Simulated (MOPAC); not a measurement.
# GeSiH3OF3 (SMILES F[Si](F)(F)[O][GeH3]) at PM6-D3H4X

What is the vertical ionisation energy of GeSiH3OF3 at PM6-D3H4X? 

Program for the calculation: MOPAC 23.2.5.

### 1 The molecule

GeSiH3OF3: 9 atoms, total charge 0, spin state singlet. SMILES: `F[Si](F)(F)[O][GeH3]`. The shape comes from a force field and isn't a relaxed structure.

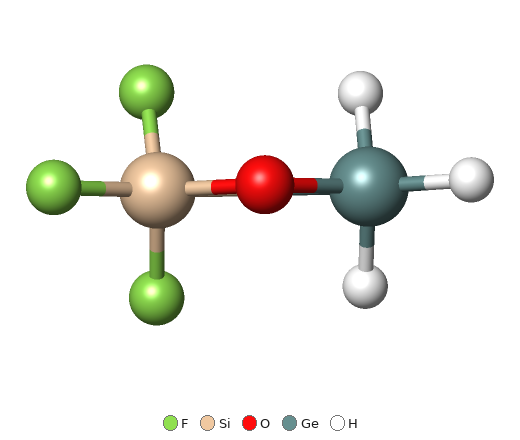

Viewed from a chosen angle; fluorine green, silicon light orange, oxygen red, germanium teal, hydrogen white.

### 2 The charge distribution at PM6-D3H4X

The input, mol.sdf:

```

     RDKit          3D

  9  8  0  0  0  0  0  0  0  0999 V2000
    2.6986   -1.1946   -0.7099 F   0  0  0  0  0  0  0  0  0  0  0  0
    1.0376   -0.6518   -0.6604 Si  0  0  0  0  0  4  0  0  0  0  0  0
    0.7036    0.3703   -1.9849 F   0  0  0  0  0  0  0  0  0  0  0  0
    0.1181   -1.9970   -0.7535 F   0  0  0  0  0  0  0  0  0  0  0  0
    0.7756    0.1823    0.8025 O   0  0  0  0  0  0  0  0  0  0  0  0
   -0.9501    0.6997    0.8039 Ge  0  0  0  0  0  4  0  0  0  0  0  0
   -1.8399   -0.5624    0.7318 H   0  0  0  0  0  0  0  0  0  0  0  0
   -1.1906    1.6407   -0.4032 H   0  0  0  0  0  0  0  0  0  0  0  0
   -1.2644    1.4665    2.1567 H   0  0  0  0  0  0  0  0  0  0  0  0
  2  1  1  0
  3  2  1  0
  4  2  1  0
  5  2  1  0
  6  5  1  0
  7  6  1  0
  8  6  1  0
  9  6  1  0
M  END
$$$$
```

The input, mol.mop:

```
DENSITY 1SCF BONDS MULLIK PM6-D3H4X THREADS=1 AUX(PRECISION=6)


F   2.69860 1 -1.19460 1 -0.70990 1
Si  1.03760 1 -0.65180 1 -0.66040 1
F   0.70360 1  0.37030 1 -1.98490 1
F   0.11810 1 -1.99700 1 -0.75350 1
O   0.77560 1  0.18230 1  0.80250 1
Ge -0.95010 1  0.69970 1  0.80390 1
H  -1.83990 1 -0.56240 1  0.73180 1
H  -1.19060 1  1.64070 1 -0.40320 1
H  -1.26440 1  1.46650 1  2.15670 1
```

On the command line:

```
obabel mol.sdf -omop -xk "DENSITY 1SCF BONDS MULLIK PM6-D3H4X THREADS=1 AUX(PRECISION=6)" -O mol.mop
mopac mol.mop
```

mol.out:

```text
MOPAC v23.2.5
PM6-D3H4X CALCULATION RESULTS
[...]
           Empirical Formula: H3 O F3 Si Ge  =     9 atoms
      MOLECULAR POINT GROUP   :   C1
[...]
     SCF FIELD WAS ACHIEVED
[...]
          FINAL HEAT OF FORMATION =       -117.83752 KCAL/MOL =    -493.03219 KJ/MOL
          COSMO AREA              =        139.09 SQUARE ANGSTROMS
          COSMO VOLUME            =        135.61 CUBIC ANGSTROMS
          IONIZATION POTENTIAL    =         11.294740 EV
          HOMO LUMO ENERGIES (EV) =        -11.295 -0.684
          NO. OF FILLED LEVELS    =         19
          MOLECULAR WEIGHT        =        176.6938         POINT GROUP:  C1
[...]
                             CARTESIAN COORDINATES
   1    F        2.698600000    -1.194600000    -0.709900000
   2   Si        1.037600000    -0.651800000    -0.660400000
   3    F        0.703600000     0.370300000    -1.984900000
   4    F        0.118100000    -1.997000000    -0.753500000
   5    O        0.775600000     0.182300000     0.802500000
   6   Ge       -0.950100000     0.699700000     0.803900000
   7    H       -1.839900000    -0.562400000     0.731800000
   8    H       -1.190600000     1.640700000    -0.403200000
   9    H       -1.264400000     1.466500000     2.156700000
           Empirical Formula: H3 O F3 Si Ge  =     9 atoms
      MOLECULAR POINT GROUP   :   C1
[...]
              NET ATOMIC CHARGES AND DIPOLE CONTRIBUTIONS
  ATOM NO.   TYPE          CHARGE      No. of ELECS.   s-Pop       p-Pop       d-Pop
    1          F          -0.317972        7.3180     1.95558     5.36239
    2         Si           0.985529        3.0145     0.82869     0.93520     1.25058
    3          F          -0.317386        7.3174     1.95089     5.36649
    4          F          -0.273327        7.2733     1.94089     5.33244
    5          O          -0.535673        6.5357     1.73568     4.79999
    6         Ge           0.315075        3.6849     1.17567     2.50926
    7          H           0.039648        0.9604     0.96035
    8          H           0.045874        0.9541     0.95413
    9          H           0.058234        0.9418     0.94177
 DIPOLE           X         Y         Z       TOTAL
 POINT-CHG.    -4.837     2.051     1.779     5.547
 HYBRID         0.758    -0.360    -0.423     0.940
 SUM           -4.079     1.690     1.356     4.619
[...]
 * JOB ENDED NORMALLY *
[...]
```

Run time: 0.04 s. Hardware: 1 thread of Arm Neoverse N1, shared host.

Atomic charges (e):

```tsv
atom	program's own	Mulliken
F1	-0.318	-0.348
Si2	+0.986	+1.172
F3	-0.317	-0.351
F4	-0.273	-0.315
O5	-0.536	-0.608
Ge6	+0.315	+0.271
H7	+0.040	+0.047
H8	+0.046	+0.054
H9	+0.058	+0.078
```

### 3 The doublet cation

mol.sdf is that of step 2.

The input, calc.mop:

```
PM6-D3H4X MULLIK UHF 1SCF DENSITY CHARGE=1 BONDS DOUBLET THREADS=1 AUX(PRECISION=6)


F   2.69860 1 -1.19460 1 -0.70990 1
Si  1.03760 1 -0.65180 1 -0.66040 1
F   0.70360 1  0.37030 1 -1.98490 1
F   0.11810 1 -1.99700 1 -0.75350 1
O   0.77560 1  0.18230 1  0.80250 1
Ge -0.95010 1  0.69970 1  0.80390 1
H  -1.83990 1 -0.56240 1  0.73180 1
H  -1.19060 1  1.64070 1 -0.40320 1
H  -1.26440 1  1.46650 1  2.15670 1
```

On the command line:

```
obabel mol.sdf -omop -xk "PM6-D3H4X MULLIK UHF 1SCF DENSITY CHARGE=1 BONDS DOUBLET THREADS=1 AUX(PRECISION=6)" -O calc.mop
mopac calc.mop
```

calc.out:

```text
MOPAC v23.2.5
PM6-D3H4X CALCULATION RESULTS
[...]
           Empirical Formula: H3 O F3 Si Ge  =     9 atoms
      MOLECULAR POINT GROUP   :   C1
[...]
     SCF FIELD WAS ACHIEVED
[...]
          FINAL HEAT OF FORMATION =        132.82280 KCAL/MOL =     555.73060 KJ/MOL
          COSMO AREA              =        139.09 SQUARE ANGSTROMS
          COSMO VOLUME            =        135.61 CUBIC ANGSTROMS
          IONIZATION POTENTIAL    =         16.592914 EV
          ALPHA SOMO LUMO (EV)    =        -17.163 -6.285
          BETA  SOMO LUMO (EV)    =        -16.593-10.456
          NO. OF ALPHA ELECTRONS  =         19
          NO. OF BETA  ELECTRONS  =         18
          MOLECULAR WEIGHT        =        176.6938         POINT GROUP:  C1
[...]
                             CARTESIAN COORDINATES
   1    F        2.698600000    -1.194600000    -0.709900000
   2   Si        1.037600000    -0.651800000    -0.660400000
   3    F        0.703600000     0.370300000    -1.984900000
   4    F        0.118100000    -1.997000000    -0.753500000
   5    O        0.775600000     0.182300000     0.802500000
   6   Ge       -0.950100000     0.699700000     0.803900000
   7    H       -1.839900000    -0.562400000     0.731800000
   8    H       -1.190600000     1.640700000    -0.403200000
   9    H       -1.264400000     1.466500000     2.156700000
           Empirical Formula: H3 O F3 Si Ge  =     9 atoms
      MOLECULAR POINT GROUP   :   C1
[...]
              NET ATOMIC CHARGES AND DIPOLE CONTRIBUTIONS
  ATOM NO.   TYPE          CHARGE      No. of ELECS.   s-Pop       p-Pop       d-Pop
    1          F          -0.284257        7.2843     1.95674     5.32752
    2         Si           1.154292        2.8457     0.81457     0.86272     1.16842
    3          F          -0.312368        7.3124     1.95161     5.36076
    4          F          -0.267777        7.2678     1.94170     5.32608
    5          O          -0.266571        6.2666     1.77490     4.49167
    6         Ge           0.566085        3.4339     1.19708     2.23683
    7          H           0.154080        0.8459     0.84592
    8          H           0.166707        0.8333     0.83329
    9          H           0.089810        0.9102     0.91019
 DIPOLE           X         Y         Z       TOTAL
 POINT-CHG.    -6.531     3.654     3.844     8.414
 HYBRID         0.732    -0.293    -0.336     0.857
 SUM           -5.799     3.361     3.508     7.565
[...]
                    (S**2)  =    0.784505
[...]
 * JOB ENDED NORMALLY *
[...]
```

Wall time 0.06 s (1 thread of Arm Neoverse N1, shared host).

Atomic charges (e):

```tsv
atom	program's own	Mulliken
F1	-0.284	-0.314
Si2	+1.154	+1.347
F3	-0.312	-0.346
F4	-0.268	-0.310
O5	-0.267	-0.350
Ge6	+0.566	+0.534
H7	+0.154	+0.155
H8	+0.167	+0.168
H9	+0.090	+0.115
```

### 4 What came out

Level: PM6-D3H4X.

| quantity | value |
| --- | --- |
| singlet GeSiH3OF3: dipole moment | 4.62 D |
| singlet GeSiH3OF3: HOMO energy | -11.29 eV |
| singlet GeSiH3OF3: LUMO energy | -0.68 eV |
| singlet GeSiH3OF3: HOMO–LUMO gap | 10.61 eV |
| singlet GeSiH3OF3: heat of formation | -117.8 kcal/mol |
| doublet cation: HOMO energy (α spin) | -17.16 eV |
| doublet cation: heat of formation | 132.8 kcal/mol |
| doublet cation: ⟨S²⟩ | 0.785 |
| vertical ionisation energy (to the doublet cation) | 10.870 eV |

What this shows: The vertical ionisation energy comes to 10.87 eV (251 kcal/mol).
